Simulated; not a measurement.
**TaBi (rocksalt type): how the settings move a single-point run**

How sensitive is a single-point run of TaBi (rocksalt type) to its settings? A reference run comes first, then one run with altered input.

Program: an electronic-structure code. Level of theory: reference: DFT, LDA, all-electron LAPW, scalar-relativistic. These are calculated values, not measurements.

2 further runs of the same task are left out: 2 that didn't finish. Runs told in other sessions of the task aren't counted.

## 1. The starting structure

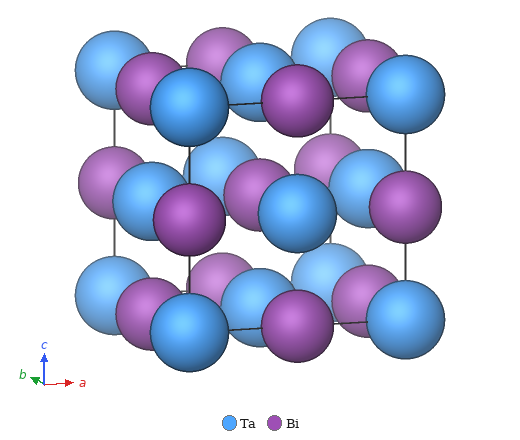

The starting structure, seen slightly off an axis (tantalum blue, bismuth purple). Atoms on the faces are drawn again on the opposite ones. The cell drawn here is the conventional one.

Coordinates:

```
Ta Bi
1.0
     0.00000    2.46939    2.46939
     2.46939    0.00000    2.46939
     2.46939    2.46939    0.00000
Ta Bi
1 1
Direct
  0.00000 0.00000 0.00000
  0.50000 0.50000 0.50000
```

## 2. The reference run

input.yaml

```yaml
crystal:
  lattice:
    - [0.0, 2.4693873157, 2.4693873157]
    - [2.4693873157, 0.0, 2.4693873157]
    - [2.4693873157, 2.4693873157, 0.0]
  atoms:
    - { symbol: Ta, position: [0.0, 0.0, 0.0] }
    - { symbol: Bi, position: [0.5, 0.5, 0.5] }
kpoints:
  mp_grid: { grid: [11, 11, 11] }
  band_path:
    path:
      - [0.0, 0.0, 0.0]
      - [0.5, 0.0, 0.5]
      - [0.625, 0.25, 0.625]
      - [0.375, 0.375, 0.75]
      - [0.0, 0.0, 0.0]
      - [0.5, 0.5, 0.5]
      - [0.5, 0.25, 0.75]
      - [0.5, 0.0, 0.5]
    npoints: 8
scf:
  occupations: { method: fermi_dirac, width: 0.08 }
hamiltonian:
  xc: lda
  pseudopotentials: { kind: all_electron, lapw: { basis_error: 0.001 } }
output:
  forces: true
  stress: true
  eigenvalues: true
  populations: true
  dos: { projected: true, de: 0.2, e_range: [-14, 8] }
```

Run with:

```sh
> dft run input.yaml --threads 1 --pin off --max-ram 2048MiB --backend cpu --events-out ev --progress --plain --runs-dir out
```

From the output:

```text
[...]
Basis set: ecut = 371.7991247326725 eV, 531 PW (Γ), exchange–correlation at level 2
[...]
k-points: 56 of 1331
[...]
SCF iter   1: F=—  HF=-1009708.768011 eV  |F-HF|=—  |Δ(HF+E_count)|=         —  Δρ=2.59e-2  dr2=2.32e-1  ethr=2.58e-4  ⟨swp⟩=2.9  Hψ=18675  notcnv=0
preconditioner: auto → Kerker (q_TF=auto, 3.274 Å⁻¹)  [metal: Δε(μ)=0.037 eV  Ē_g=27.687 eV  σ=0.080 eV  W_gap=0.11  n_scr=14 (ndim 8)  ℏωp=42.8 eV  f_vac=0.000  D(μ)=1.60/eV (n_scr^D=14)]
SCF iter   2: F=—  HF=-1009708.567630 eV  |F-HF|=—  |Δ(HF+E_count)|=   2.00e-1  Δρ=1.39e-2  dr2=6.43e-2  ethr=2.58e-4  ⟨swp⟩=2.0  Hψ=9186  notcnv=0
[...]
SCF iter   9: F=—  HF=-1009708.537635 eV  |F-HF|=—  |Δ(HF+E_count)|=   2.70e-7  Δρ=2.76e-5  dr2=1.54e-7  ethr=1.35e-9  ⟨swp⟩=2.0  Hψ=8777  notcnv=0
SCF iter  10: F=-1009708.537635 eV  HF=-1009708.537635 eV  |F-HF|=3.98e-8  |Δ(HF+E_count)|=   8.74e-8  Δρ=8.70e-6  dr2=2.67e-8  ethr=1.71e-10  ⟨swp⟩=2.0  Hψ=8777  notcnv=0
[...]
SCF converged after 10 iterations
Free energy (F): -1009708.537635 eV
[...]
E sigma→0 (E₀):  -1009708.521750 eV
[...]
Fermi energy:    33.695988 eV
[...]
  P = ⅓ Tr σ = 132.7631 GPa (1327.631 kbar)
[...]
```

Run time: 58 s. Hardware: 1 thread of Arm Neoverse V2, shared host; peak memory 0.52 GiB.

## 3. Changed: n_extra_bands 2, lower_state_search off

input.yaml, as its differences from that of step 2:

```diff
@@ -23,2 +23,4 @@
   occupations: { method: fermi_dirac, width: 0.08 }
+  n_extra_bands: 2
+  lower_state_search: "off"
 hamiltonian:
@@ -31,2 +33 @@
   populations: true
-  dos: { projected: true, de: 0.2, e_range: [-14, 8] }
```

Run with:

```sh
> dft run input.yaml --threads 1 --pin off --max-ram 2048MiB --backend cpu --events-out ev --progress --plain --runs-dir out
```

The log of the run:

```text
Ta: projections on atomic orbitals take those of the free atom 1s2 2s2 2p6 3s2 3p6 3d10 4s2 4p6 4d10 4f14 5s2 5p6 5d3 6s2, of charge +0.00 (hamiltonian.pseudopotentials.projection_atoms)
Bi: projections on atomic orbitals take those of the free atom 1s2 2s2 2p6 3s2 3p6 3d10 4s2 4p6 4d10 4f14 5s2 5p6 5d10 6s2 6p3, of charge +0.00 (hamiltonian.pseudopotentials.projection_atoms)
LAPW: plane waves up to 9.879 Å⁻¹, error target 1.0e-3 eV per atom; small_component_spin mean_spin; Ta in spheres of 1.251 Å, 43 of its electrons in bands, Dirac shells []; Bi in spheres of 1.218 Å, 47 of its electrons in bands, Dirac shells []
scf.n_extra_bands = 2 over 45 filled bands (N_el = 90.0): the run solves 47 bands
Engine: dft
Pseudopotentials: kind: all_electron
Pseudopotential: Ta, LAPW, valence charge 43, Koelling and Harmon's equation, gaussian nucleus
Pseudopotential: Bi, LAPW, valence charge 47, Koelling and Harmon's equation, gaussian nucleus
Functional definition: SPW92
  exchange = slater_x
  correlation = pw_c
Crystal: 2 atoms, lattice volume = 30.116 Å³
Basis set: ecut = 371.7991247326725 eV, 531 PW (Γ), exchange–correlation at level 2
Bands: 47, of which v1, the nominal top of the filled ones, is band 45 counted from 1 (44 counted from 0)
Symmetry: 48 space group operations
Space group: Fm-3m (ITA 225), of the structure as read, at distance tolerance 3.1e-5 Å
k-points: 56 of 1331
Non-local potential: Ta, projectors of the file, none
Non-local potential: Bi, projectors of the file, none
Initial density: superposition of atomic densities (chi_scale 0.1, normalization cell, long waves kept (reshape's long-wave potential 0.00 eV rms))
Initial wavefunctions: plane waves of lowest kinetic energy (no species holds an atomic orbital)
Functional: x = slater, c = lda
iter 1 solved again at ethr=2.58e-4 eV; its pass at ethr=1.00e-1 eV (dr2=2.32e-1 eV) is discarded
SCF iter   1: F=—  HF=-1009708.767994 eV  |F-HF|=—  |Δ(HF+E_count)|=         —  Δρ=2.59e-2  dr2=2.32e-1  ethr=2.58e-4  ⟨swp⟩=2.6  Hψ=16342  notcnv=0
preconditioner: auto → Kerker (q_TF=auto, 3.274 Å⁻¹)  [metal: Δε(μ)=0.037 eV  Ē_g=20.661 eV  σ=0.080 eV  W_gap=0.11  n_scr=14 (ndim 8)  ℏωp=42.8 eV  f_vac=0.000  D(μ)=1.60/eV (n_scr^D=14)]
SCF iter   2: F=—  HF=-1009708.567614 eV  |F-HF|=—  |Δ(HF+E_count)|=   2.00e-1  Δρ=1.40e-2  dr2=6.43e-2  ethr=2.58e-4  ⟨swp⟩=2.3  Hψ=8197  notcnv=0
SCF iter   3: F=—  HF=-1009708.544742 eV  |F-HF|=—  |Δ(HF+E_count)|=   2.29e-2  Δρ=8.01e-3  dr2=1.97e-2  ethr=7.15e-5  ⟨swp⟩=2.4  Hψ=8176  notcnv=0
SCF iter   4: F=—  HF=-1009708.540251 eV  |F-HF|=—  |Δ(HF+E_count)|=         —  Δρ=5.49e-3  dr2=1.09e-2  ethr=2.19e-5  ⟨swp⟩=2.0  Hψ=8092  notcnv=0
the basis was enlarged: its passes take 66.3 KiB over the memory plan, 1 of 1 planned eigensolver slots
iter 5 solved again at ethr=9.92e-7 eV; its pass at ethr=1.22e-5 eV (dr2=8.93e-4 eV) is discarded
SCF iter   5: F=—  HF=-1009708.537945 eV  |F-HF|=—  |Δ(HF+E_count)|=   2.31e-3  Δρ=1.62e-3  dr2=8.91e-4  ethr=9.92e-7  ⟨swp⟩=2.0  Hψ=13891  notcnv=0
SCF iter   6: F=—  HF=-1009708.537653 eV  |F-HF|=—  |Δ(HF+E_count)|=   2.91e-4  Δρ=6.97e-4  dr2=1.39e-4  ethr=9.90e-7  ⟨swp⟩=2.0  Hψ=8092  notcnv=0
SCF iter   7: F=—  HF=-1009708.537639 eV  |F-HF|=—  |Δ(HF+E_count)|=   1.49e-5  Δρ=3.12e-4  dr2=2.81e-5  ethr=1.55e-7  ⟨swp⟩=2.0  Hψ=8093  notcnv=0
SCF iter   8: F=—  HF=-1009708.537635 eV  |F-HF|=—  |Δ(HF+E_count)|=   3.70e-6  Δρ=7.21e-5  dr2=1.24e-6  ethr=3.12e-8  ⟨swp⟩=2.5  Hψ=8144  notcnv=0
SCF iter   9: F=—  HF=-1009708.537635 eV  |F-HF|=—  |Δ(HF+E_count)|=   2.70e-7  Δρ=2.79e-5  dr2=1.58e-7  ethr=1.37e-9  ⟨swp⟩=2.0  Hψ=8093  notcnv=0
SCF iter  10: F=-1009708.537634 eV  HF=-1009708.537635 eV  |F-HF|=4.27e-8  |Δ(HF+E_count)|=   8.99e-8  Δρ=8.77e-6  dr2=2.75e-8  ethr=1.76e-10  ⟨swp⟩=2.6  Hψ=8156  notcnv=0
SCF 1 converged in 10 iterations: F = -1009708.537634 eV  dr2 = 2.75e-8
NSCF: frozen V_eff on 57 k-points
SCF converged after 10 iterations
Free energy (F): -1009708.537634 eV
Harris-Foulkes:  -1009708.537635 eV  (|F-HF|=4.27e-8)
Internal energy: -1009708.505866 eV  (E = F + TS)
E sigma→0 (E₀):  -1009708.521750 eV
Entropy (-TS):   -0.031769 eV (-15.884 meV/atom)
Fermi energy:    33.695986 eV
--- Per-component energies (eV) ---
  E_band       = -9640.644633
  E_kinetic    = 1151076.674874
  E_xc         = -18881.223092
  E_electrostatic = -2141903.957648  (all electrons and nuclei)
  E_smearing   = -0.031769  (= −TS)
  E_closure    = 0.000000  (closes the sum)
  E_atoms      = -1009699.804572  (free atoms, spherical and without spin; not in F)
  Σ components = -1009708.537634   (vs F -1009708.537634, Δ=0.00e0)
  Basis errors (estimates in eV, not in F): energy 3.4e-4 per atom: plane waves 3.1e-4 (1.7e-4 summed), levels above the bands 3.1e-14, relativity 2.2e-8, radial functions 3.5e-5, core shells 8.7e-7; eigenvalues (radial functions only) 1.8e-6; not estimated: angular momenta, meshes, grids; target (lapw.basis_error) 1.0e-3; muffin-tin radii Ta 1.251 Å, Bi 1.218 Å
--- Forces (eV/Å), atoms counted from 1 ---
  atom   1  Ta     0.00000000     0.00000000    -0.00000000
  atom   2  Bi    -0.00000000     0.00000000     0.00000000
  max |Σ_I F_I| component: 1.22e-30 eV/Å
--- Stress (GPa, compression-positive) ---
      132.763016       0.000000       0.000000
        0.000000     132.763016      -0.000000
        0.000000      -0.000000     132.763016
  P = ⅓ Tr σ = 132.7630 GPa (1327.630 kbar)
--- Band table (eV; the first three rows and the last of 56) ---
  k-point 0: bands = ["-391.9780", "-391.9780", "-391.9585", "-391.9585", "-391.9585", "-360.7522", "-360.7522", "-360.7522", "-182.8334", "-182.8334", "-182.8189", "-182.8189", "-182.8189", "-120.6328", "-115.6922", "-115.6922", "-115.6922", "-115.6813", "-115.6813", "-115.6813", "-115.6679", "-58.8346", "-58.8346", "-58.8346", "-34.4917", "-1.3083", "-1.3083", "-1.3083", "9.0328", "9.0328", "9.3546", "9.3546", "9.3546", "13.7996", "13.7996", "13.7996", "13.8490", "13.8490", "13.8490", "13.8515", "16.7226", "31.9316", "31.9316", "31.9316", "33.9600", "33.9600", "36.1303"]
  k-point 1: bands = ["-391.9780", "-391.9780", "-391.9585", "-391.9585", "-391.9585", "-360.7522", "-360.7522", "-360.7522", "-182.8334", "-182.8334", "-182.8189", "-182.8189", "-182.8189", "-120.6328", "-115.6922", "-115.6922", "-115.6922", "-115.6813", "-115.6813", "-115.6813", "-115.6679", "-58.8348", "-58.8346", "-58.8346", "-34.4903", "-1.3427", "-1.3235", "-1.3235", "9.0735", "9.0735", "9.3641", "9.3684", "9.3684", "13.7988", "13.8038", "13.8038", "13.8491", "13.8492", "13.8492", "13.8527", "16.9452", "31.2970", "31.8078", "31.8078", "33.0918", "33.0918", "35.6714"]
  k-point 2: bands = ["-391.9780", "-391.9780", "-391.9585", "-391.9585", "-391.9585", "-360.7522", "-360.7522", "-360.7522", "-182.8334", "-182.8334", "-182.8189", "-182.8189", "-182.8189", "-120.6328", "-115.6922", "-115.6922", "-115.6922", "-115.6813", "-115.6813", "-115.6813", "-115.6679", "-58.8353", "-58.8347", "-58.8347", "-34.4865", "-1.4335", "-1.3637", "-1.3637", "9.1831", "9.1831", "9.3905", "9.4055", "9.4055", "13.7971", "13.8155", "13.8155", "13.8494", "13.8496", "13.8496", "13.8557", "17.5917", "29.7398", "30.8684", "30.8684", "32.7849", "32.7849", "34.9909"]
  k-point 55: bands = ["-391.9780", "-391.9780", "-391.9585", "-391.9585", "-391.9585", "-360.7522", "-360.7522", "-360.7522", "-182.8334", "-182.8334", "-182.8189", "-182.8189", "-182.8189", "-120.6328", "-115.6922", "-115.6922", "-115.6922", "-115.6813", "-115.6813", "-115.6813", "-115.6679", "-58.8362", "-58.8361", "-58.8355", "-34.4733", "-1.5549", "-1.5229", "-1.4986", "9.1558", "9.4302", "9.4332", "9.4888", "9.6448", "13.8132", "13.8141", "13.8324", "13.8347", "13.8394", "13.8398", "13.8686", "20.4448", "27.4134", "27.8357", "28.6125", "34.0631", "34.5008", "35.6502"]
--- Löwdin populations: 2 sites ---
  site symbol       q [e]
     0     Ta     73.4028
     1     Bi     82.4996
  spilling = 0.000626 (of n_electrons = 156.000000)
```

It took 52 s on 1 thread of Arm Neoverse V2, shared host; peak memory 0.5 GiB.

Changing the band count and search for lower states leaves the energy as it was (0.0 meV/atom).

## 4. Comparison

```csv
run,ending,energy change,pressure (GPa),gap (eV),force (eV/Å),cycles,time
reference,converged,0,132.8,0.00,0.00,10,58 s
"1: n_extra_bands 2, lower_state_search off",converged,0.0 meV/atom,132.8,0.00,0.00,10,52 s
```

Times don't compare one to one where runs were asked for different outputs or read a saved state (see the inputs); cycles may leave out searches for a lower state.

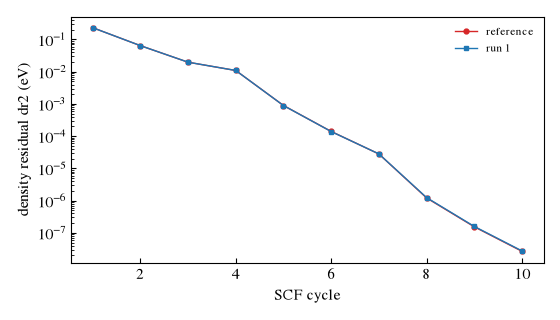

Residual by cycle in the longest SCF loop of each run; runs are numbered as in the table.

Changing the band count and search for lower states leaves the energy as it was (0.0 meV/atom). The structure is not at rest: the sound run finds 133 GPa, so these are no properties of the relaxed crystal. 
